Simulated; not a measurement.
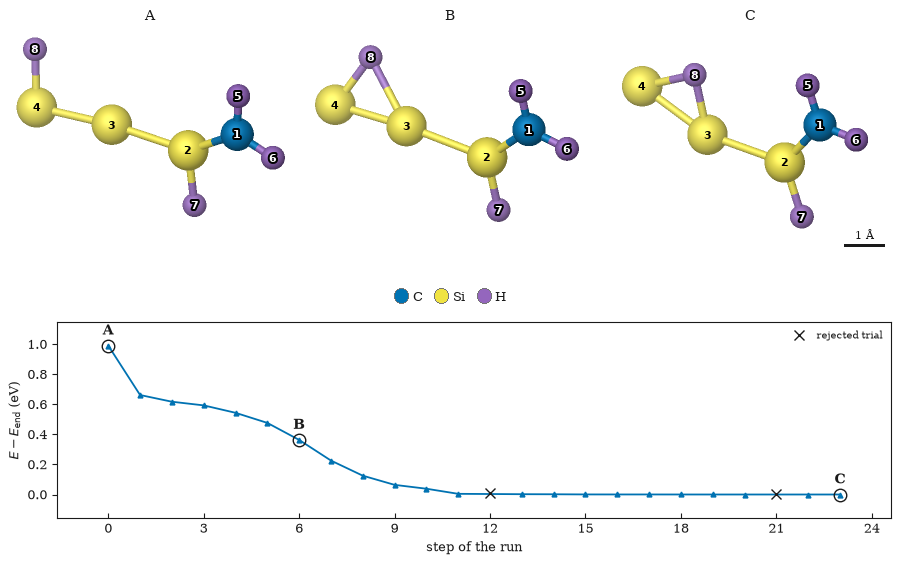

Frames of a relaxation of CH₄Si₃, marked on the history of the run. The picture is a ball-and-stick view, seen at a tilt.

The calculation used RKS PBE0-D4/def2-TZVP. Set-up: force threshold 0.005 eV/Å; at most 200 steps.

Q: Describe the path.

A: After 21 accepted moves (23 points after the start) the energy has fallen by 0.990 eV. The largest force component goes from 1.8 to 0.0034 eV/Å. The line search rejected the trial steps at points 12, 21 of the run, counted from 0. The forces were under the threshold at step 19 (counted from 0), but the run went on from there. H8 moves most after the best rigid fit: 1.87 Å. Largest moves by element: H 1.87 Å, Si 0.61 Å, C 0.58 Å. Near-neighbour distances that change, for instance: Si3–H8 2.768 → 1.636 Å, Si4–H8 1.528 → 1.728 Å, Si3–Si4 2.189 → 2.114 Å, C1–Si2 1.769 → 1.707 Å. Bond angles that change, for instance: Si3–Si4–H8 94.6° → 49.1°, C1–Si2–Si3 145.9° → 123.8°, Si2–Si3–Si4 174.8° → 160.6°. Cost: 97 s on 2 threads of Arm Neoverse V1 (shared host). From step 0 to 6: H8 moves most (0.98 Å), energy −0.627 eV. From step 6 to 23: H8 moves most (0.95 Å), energy −0.363 eV.
